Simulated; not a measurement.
**C$_{3}$H$_{13}$N$_{3}$OTi (SMILES C[NH][Ti]([OH])([NH]C)[NH]C): density, localisation and related maps**

The calculation's input:

```
crystal:
  periodic: [false, false, false]
  atoms:
    - {symbol: C, position_ang: [-2.655847, -1.730371, -0.250819]}
    - {symbol: N, position_ang: [-1.267808, -1.537263, 0.097967]}
    - {symbol: Ti, position_ang: [-0.427708, 0.125316, 0.404847]}
    - {symbol: O, position_ang: [-1.561942, 1.301386, 1.200365]}
    - {symbol: N, position_ang: [1.117517, -0.134927, 1.464592]}
    - {symbol: C, position_ang: [2.475902, -0.459737, 1.101492]}
    - {symbol: N, position_ang: [0.194714, 0.690048, -1.288582]}
    - {symbol: C, position_ang: [0.898342, 1.925651, -1.537551]}
    - {symbol: H, position_ang: [-3.140802, -0.762148, -0.400995]}
    - {symbol: H, position_ang: [-3.218463, -2.253206, 0.532890]}
    - {symbol: H, position_ang: [-2.772530, -2.298120, -1.183316]}
    - {symbol: H, position_ang: [-0.797759, -2.408047, 0.305057]}
    - {symbol: H, position_ang: [-1.869336, 2.197559, 1.081269]}
    - {symbol: H, position_ang: [1.022920, 0.031706, 2.459952]}
    - {symbol: H, position_ang: [2.551415, -0.555802, 0.016508]}
    - {symbol: H, position_ang: [2.808010, -1.410854, 1.538480]}
    - {symbol: H, position_ang: [3.189765, 0.313386, 1.414502]}
    - {symbol: H, position_ang: [0.033273, 0.154432, -2.129340]}
    - {symbol: H, position_ang: [1.876335, 1.761257, -2.008321]}
    - {symbol: H, position_ang: [1.087142, 2.445984, -0.593471]}
    - {symbol: H, position_ang: [0.332259, 2.614449, -2.178528]}
basis:
  gaussian: {orbitals: def2-TZVPP}
hamiltonian: {xc: pbe0, dispersion: d4}
output: {orbitals: {seedname: orbitals}}
```

Run with:

```sh
dft run in.yaml --threads 4 --pin off --events-out ev --progress --plain --max-ram 66560MiB --backend cuda --devices 0, --max-vram 37GiB
```

Geometry: PBE0-D4/def2-TZVP.

These are results of an electronic-structure code, RKS PBE0-D4/def2-TZVPP, not measurements.

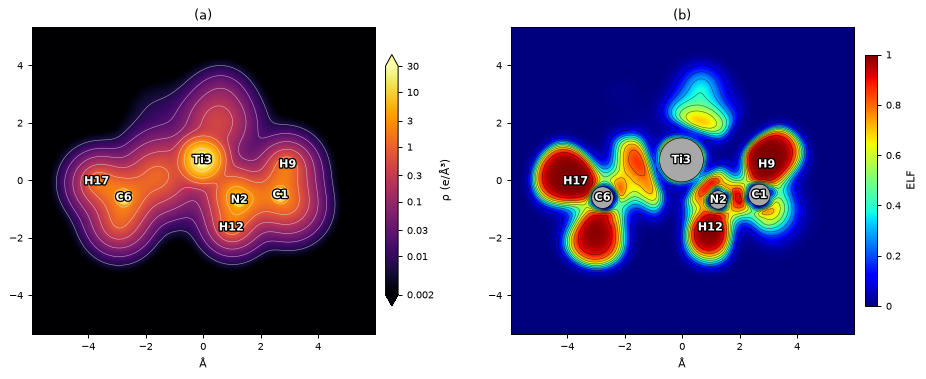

Figure 1. (a) electron density; (b) ELF on the plane of atoms C1, N2 and Ti3. Grey discs cover the atomic cores in the ELF map.

Describe what can be read from this map.

Answer. The section cuts through C, N, Ti and H sites. C–N (1.44 Å): ρ at the midpoint is about 1.9 e/Å³; the ELF peaks at about 0.90 between the atoms, as expected for a shared electron pair. Ti–N (1.89 Å): the density is about 0.94 e/Å³ at the midpoint; the ELF peaks at about 0.90 in the valence shell of N, 0.6 Å from its nucleus, and is about 0.35 at the midpoint. N–H (1.01 Å): ρ is about 2.9 e/Å³ halfway; the ELF climbs to about 1 towards the hydrogen, as it does in any bond to H (a covalent bond by its length). C–H (1.09 Å): ρ at the midpoint is about 2 e/Å³; the ELF climbs to about 1 towards the hydrogen (an ordinary covalent bond to hydrogen).

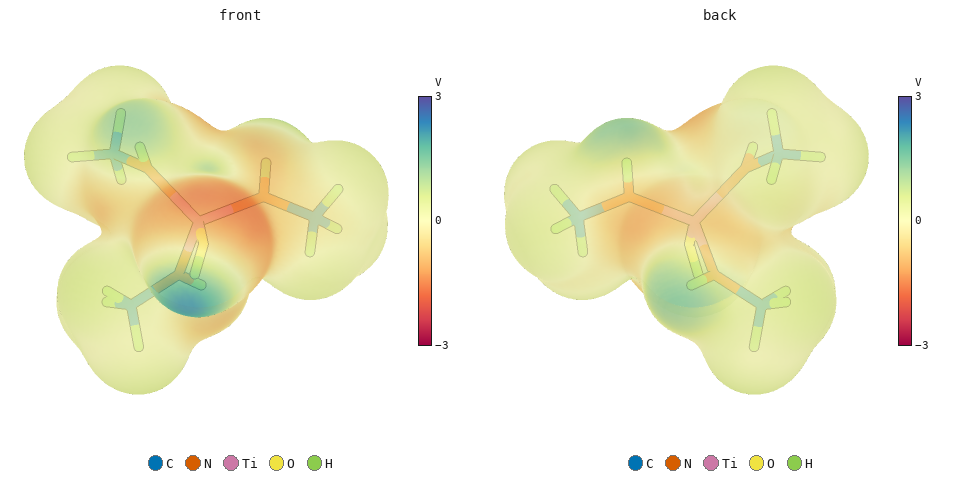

Figure 2. The molecular electrostatic potential painted on the density surface at 0.002 e/bohr³, seen from the front and from behind; the colour scale runs from red (negative) to blue (positive).

Where is the surface potential most negative and most positive?

Answer. The most negative region (about −1.5 V) lies over O4, the most positive (about +2.0 V) over H13. O4 is a likely acceptor of a hydrogen bond.

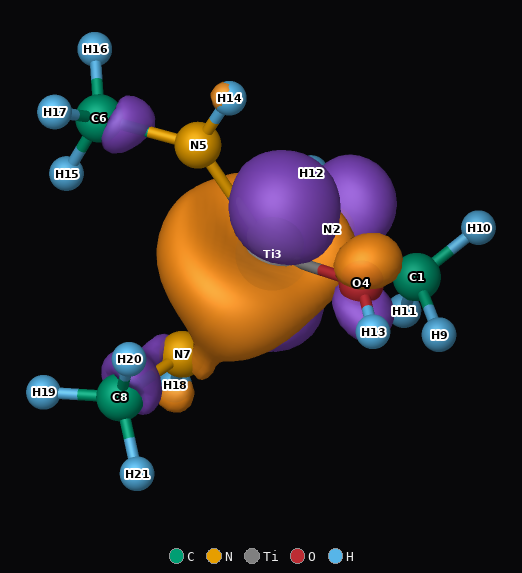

Figure 3. The LUMO at ±0.1 Å⁻³ᐟ² (orange and purple are the two phases), seen at a tilt.

What is the character of this orbital?

Answer. Its weight (Hirshfeld) is mainly on Ti3 (about 70 %) and N2 (about 5 %). Its energy is −0.52 eV.

Run time: the PBE0-D4/def2-TZVPP single point behind this (21 atoms in its input) took 4.4 s of wall time on one NVIDIA H100 GPU, with 4 threads of AMD EPYC 7R13. The host and GPU were shared, and the program was a development build.
